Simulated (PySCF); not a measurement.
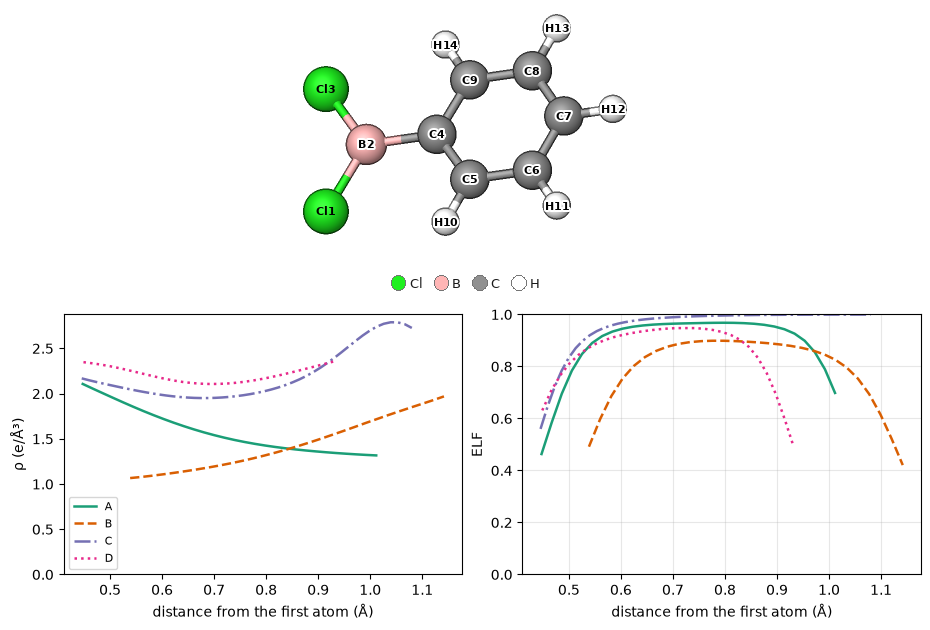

*C6H5BCl2 (SMILES ClB(Cl)c1ccccc1). Total electron density and ELF along straight lines between neighbouring atoms. The curves leave out the atomic cores. The structure is drawn too.*

Geometry: GFN2-xTB.

These are results of KT3/pcSseg-1, SCF density, in a chloroform solvent model, non-relativistic (PySCF), not measurements.

```tsv
atom	x (Å)	y (Å)	z (Å)
Cl	3.2652	1.4370	-0.4232
B	2.3707	-0.0244	-0.2386
Cl	3.2525	-1.5049	-0.2307
C	0.8224	-0.0080	-0.0840
C	0.1035	1.1953	-0.0888
C	-1.2705	1.2094	0.0478
C	-1.9664	0.0199	0.1948
C	-1.2790	-1.1833	0.2038
C	0.0949	-1.1967	0.0656
H	0.6411	2.1251	-0.2018
H	-1.8025	2.1492	0.0402
H	-3.0410	0.0307	0.3020
H	-1.8173	-2.1124	0.3189
H	0.6258	-2.1372	0.0720
```

Which curve belongs to which contact (B–Cl, C–B, C–C and C–H)? The first atom named is at distance zero.

Curve A: C–B (1.56 Å): ρ at the midpoint is about 1.4 e/Å³; the ELF peaks at about 0.95 between the atoms; localised, covalent bonding. Curve B: B–Cl (1.72 Å): ρ at the midpoint is about 1.4 e/Å³; the ELF peaks at about 0.90 between the atoms (a shared but strongly polarised pair). Curve C: C–H (1.08 Å): the density is about 2 e/Å³ at the midpoint; the ELF climbs to about 1 towards the hydrogen, as it does in any bond to H: a covalent bond by its length. Curve D: C–C (1.38 Å): ρ at the midpoint is about 2.1 e/Å³; the ELF peaks at about 0.95 between the atoms (a covalent bond).

Cost: the KT3/pcSseg-1 NMR shielding run behind this (14 atoms in its input) took 29 s (wall time) on one thread of Arm Neoverse V1, with a peak memory of 0.82 GiB. The host was shared with other jobs.
